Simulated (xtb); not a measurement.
# C2H10AsB (SMILES CC[BH2-][AsH3+]): GFN2-xTB

Aim: the vertical singlet–triplet gap of C2H10AsB at GFN2-xTB, from 2 runs. 

The results are computed with xtb 6.7.1.

8 further runs of the same task are left out: 8 set aside as unsound or not needed.

## 1. The structure to begin with

C2H10AsB has 14 atoms, charge 0, and is taken as a singlet. As SMILES, `CC[BH2-][AsH3+]`. Geometry: a GFN2-xTB relaxation, a rough one for these elements and not checked as a minimum. This is one conformer, not always the lowest.

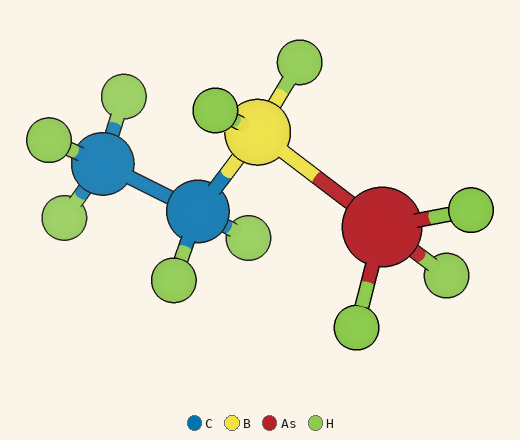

Viewed from a chosen angle; carbon blue, boron yellow, arsenic red, hydrogen green.

## 2. Energy and gradient at GFN2-xTB

The input, in.coord:

```
$coord angs
    -0.8466800     2.0124500     0.0330000  C
    -0.6309900     0.5004000     0.0838000  C
     0.9208300     0.0828000    -0.1612500  B
     0.7722700    -2.0518800    -0.0192700  As
    -1.8937700     2.2704900     0.1889700  H
    -0.2529100     2.5019700     0.8013000  H
    -0.5356200     2.4035300    -0.9329100  H
    -0.9846600     0.1397500     1.0606200  H
    -1.2852800     0.0389200    -0.6701500  H
     1.6857100     0.3632100     0.7042100  H
     1.3430400     0.2531100    -1.2593200  H
     1.7638500    -3.1623300    -0.1346600  H
     0.1566000    -2.6219000     1.2082400  H
    -0.2123800    -2.7305300    -0.9025800  H
$end
```

Started as:

```bash
xtb --grad --json -P 1 -- in.coord | tee xtb.out
```

Standard output:

```text
* xtb version 6.7.1
[...]
          :  # basis functions                  32          :
[...]
          :  # electrons                        26          :
[...]
          :  Hamiltonian                  GFN2-xTB          :
[...]
          :  net charge                          0          :
          :  unpaired electrons                  0          :
[...]
   *** convergence criteria satisfied after 13 iterations ***
[...]
         ::                     SUMMARY                     ::
         :::::::::::::::::::::::::::::::::::::::::::::::::::::
         :: total energy             -12.952523512647 Eh    ::
         :: gradient norm              0.000447136861 Eh/a0 ::
         :: HOMO-LUMO gap              5.842662254139 eV    ::
         ::.................................................::
         :: SCC energy               -13.097174311904 Eh    ::
         :: -> isotropic ES            0.028719939264 Eh    ::
         :: -> anisotropic ES          0.008043365843 Eh    ::
         :: -> anisotropic XC          0.005927607717 Eh    ::
         :: -> dispersion             -0.007700612098 Eh    ::
         :: repulsion energy           0.144650799257 Eh    ::
         :: add. restraining           0.000000000000 Eh    ::
         :: total charge               0.000000000000 e     ::
         :::::::::::::::::::::::::::::::::::::::::::::::::::::
[...]
        13        2.0000           -0.3833515             -10.4315 (HOMO)
        14                         -0.1686376              -4.5889 (LUMO)
[...]
     #   Z          covCN         q      C6AA      α(0)
     1   6 C        3.750    -0.097    22.410     6.751
     2   6 C        3.764    -0.124    22.917     6.823
     3   5 B        3.676     0.186    19.355     7.136
     4  33 As       3.889     0.076   211.983    26.680
     5   1 H        0.925     0.024     2.680     2.560
     6   1 H        0.925     0.030     2.588     2.516
     7   1 H        0.925     0.030     2.587     2.515
     8   1 H        0.923     0.019     2.747     2.592
     9   1 H        0.923     0.019     2.746     2.592
    10   1 H        0.932    -0.094     5.343     3.614
    11   1 H        0.932    -0.094     5.344     3.615
    12   1 H        0.972     0.015     2.802     2.616
    13   1 H        0.973     0.005     2.971     2.694
    14   1 H        0.973     0.005     2.971     2.694
[...]
molecular dipole:
                 x           y           z       tot (Debye)
 q only:        0.039      -0.613       0.027
   full:       -0.161      -1.132       0.090       2.916
molecular quadrupole (traceless):
[...]
          | TOTAL ENERGY              -12.952523512647 Eh   |
          | GRADIENT NORM               0.000447136861 Eh/α |
          | HOMO-LUMO GAP               5.842662254139 eV   |
           -------------------------------------------------
[...]
```

Standard error:

```text
normal termination of xtb
```

It took 0.029 s on 1 thread of Intel Xeon Platinum 8488C (Sapphire Rapids), shared host.

## 3. The triplet, same level

The input, coord:

```
$coord angs
    -0.8466800     2.0124500     0.0330000  C
    -0.6309900     0.5004000     0.0838000  C
     0.9208300     0.0828000    -0.1612500  B
     0.7722700    -2.0518800    -0.0192700  As
    -1.8937700     2.2704900     0.1889700  H
    -0.2529100     2.5019700     0.8013000  H
    -0.5356200     2.4035300    -0.9329100  H
    -0.9846600     0.1397500     1.0606200  H
    -1.2852800     0.0389200    -0.6701500  H
     1.6857100     0.3632100     0.7042100  H
     1.3430400     0.2531100    -1.2593200  H
     1.7638500    -3.1623300    -0.1346600  H
     0.1566000    -2.6219000     1.2082400  H
    -0.2123800    -2.7305300    -0.9025800  H
$end
```

Started as:

```bash
xtb --gfn2 --uhf 2 --grad -P 1 -- coord > out.txt
```

Standard output, shortened:

```text
* xtb version 6.7.1
[...]
          :  # basis functions                  32          :
[...]
          :  # electrons                        26          :
[...]
          :  Hamiltonian                  GFN2-xTB          :
[...]
          :  net charge                          0          :
          :  unpaired electrons                  2          :
[...]
   *** convergence criteria satisfied after 24 iterations ***
[...]
         ::                     SUMMARY                     ::
         :::::::::::::::::::::::::::::::::::::::::::::::::::::
         :: total energy             -12.705833471419 Eh    ::
         :: gradient norm              0.091131760785 Eh/a0 ::
         :: HOMO-LUMO gap              0.008891288227 eV    ::
         ::.................................................::
         :: SCC energy               -12.850484270675 Eh    ::
         :: -> isotropic ES            0.027684016151 Eh    ::
         :: -> anisotropic ES          0.003101987597 Eh    ::
         :: -> anisotropic XC          0.005078759713 Eh    ::
         :: -> dispersion             -0.007424041135 Eh    ::
         :: repulsion energy           0.144650799257 Eh    ::
         :: add. restraining           0.000000000000 Eh    ::
         :: total charge               0.000000000000 e     ::
         :::::::::::::::::::::::::::::::::::::::::::::::::::::
[...]
        14        0.5429           -0.1541604              -4.1949 (HOMO)
        15        0.4571           -0.1538336              -4.1860 (LUMO)
[...]
molecular dipole:
                 x           y           z       tot (Debye)
 q only:       -0.423       0.549       0.050
   full:       -0.930       0.677       0.081       2.931
molecular quadrupole (traceless):
[...]
          | TOTAL ENERGY              -12.705833471419 Eh   |
          | GRADIENT NORM               0.091131760785 Eh/α |
          | HOMO-LUMO GAP               0.008891288227 eV   |
           -------------------------------------------------
[...]
```

Standard error:

```text
normal termination of xtb
```

Wall time 0.034 s (1 thread of Intel Xeon Platinum 8488C (Sapphire Rapids), shared host).

## 4. Summary of results

Level: GFN2-xTB.

| quantity | value |
| --- | --- |
| singlet: total energy | -12.95252 Eh |
| singlet: dipole moment | 2.92 D |
| singlet: HOMO energy | -10.43 eV |
| singlet: LUMO energy | -4.59 eV |
| singlet: HOMO–LUMO gap | 5.84 eV |
| singlet: dispersion energy | -20.22 kJ/mol |
| singlet: largest force on an atom | 0.010 eV/Å |
| singlet: mean polarisability (D4 model) | 75.4 bohr³ |
| triplet: total energy | -12.70583 Eh |
| triplet: dipole moment | 2.93 D |
| triplet: HOMO energy (partly filled) | -4.19 eV |
| triplet: LUMO energy | -4.19 eV |
| triplet: dispersion energy | -19.49 kJ/mol |
| triplet: largest force on an atom | 2.629 eV/Å |
| triplet: mean polarisability (D4 model) | 74.6 bohr³ |
| vertical energy of the triplet above the singlet | 6.713 eV |

What this shows: The method runs without spin polarisation, so open shells lack the exchange term that lowers high spin: such gaps come out too high and can have the wrong sign. At this shape the triplet lies 6.71 eV (648 kJ/mol) above the singlet. Mulliken charges (triplet) run from -0.12 on As4 to +0.21 on B3.
